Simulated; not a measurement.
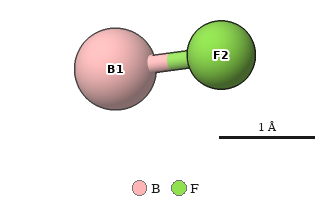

**Figure 1.** The structure as given in the input (ball-and-stick view, seen at an oblique angle; atoms are numbered from 1 in the order of the input). Bond lengths as drawn: B–F 1.24 Å.

**Run report: BF, single-point calculation**

BF, computed with CAM-B3LYP/6-31G*, RKS, dispersion D3(BJ)-ATM.

### Output
```
Functional definition: CAM-B3LYP
  name "CAM-B3LYP"
  parameter alpha = 0.19
  parameter beta = 0.46
  parameter omega = 0.33/bohr
  parameter ac = 0.81
  exchange = (1 - alpha - beta)*b88_x + beta*b88_x_sr(omega) + alpha*exact_x + beta*exact_x_lr(omega)
  correlation = (1 - ac)*vwn5_c + ac*lyp_c
265 factors; their error is unknown
68 factors; integrals over basis functions are off by at most 2.3e-5 eV
mean field evaluation 1: about -3390.1992 eV, gradient 2.2e1 eV
mean field evaluation 2: about -3389.6873 eV, gradient 3.0e1 eV
mean field evaluation 4: about -3390.9195 eV, gradient 1.5e-1 eV
mean field evaluation 8: about -3390.9101 eV, gradient 1.2e-2 eV
mean field -3390.91010915 eV, -124.6136480699 hartree, gradient 2.0e-5 eV, S^2 0.000000; 0 other end points of the search recorded, 0 dependent functions left out
reference -3390.91017280 eV, -124.6136504089 hartree; 7, 7 occupied and 23, 23 virtual orbitals, 265 factors
Total energy: -3390.91669764 eV, -124.6138901923 hartree
```

This output came from the following input.

### The input
```yaml
crystal:
  periodic: [false, false, false]
  atoms:
    - symbol: B
      position_ang: [0.000000, 0.000000, -0.622200]
    - symbol: F
      position_ang: [0.000000, 0.000000, 0.622200]
basis:
  gaussian: {orbitals: "6-31G*"}
total_charge: 0
hamiltonian: {xc: {name: CAM-B3LYP}, dispersion: d3bjatm}
```

Run as:
```bash
dft run run.yaml --threads 1 --pin off --max-ram 2610MiB --events-out events.jsonl --progress --plain --runs-dir runs
```

### Key numbers

| quantity | value |
| --- | --- |
| outcome | converged |
| total energy | −124.613890 hartree |
| SCF energy | −124.613650 hartree |
| dispersion energy | −0.000240 hartree |
| basis functions | 30 |
| SCF solution under orbital rotations | stable |
| hardware | 1 thread of Intel Xeon @ 2.70GHz, 189 GiB of memory available, shared host |
| peak memory | 0.081 GiB |

Timing: the run behind this (2 atoms in its input) needed 0.3 s of wall time on one thread of Intel Xeon at 2.7 GHz. The machine was shared, and the program was a development build.
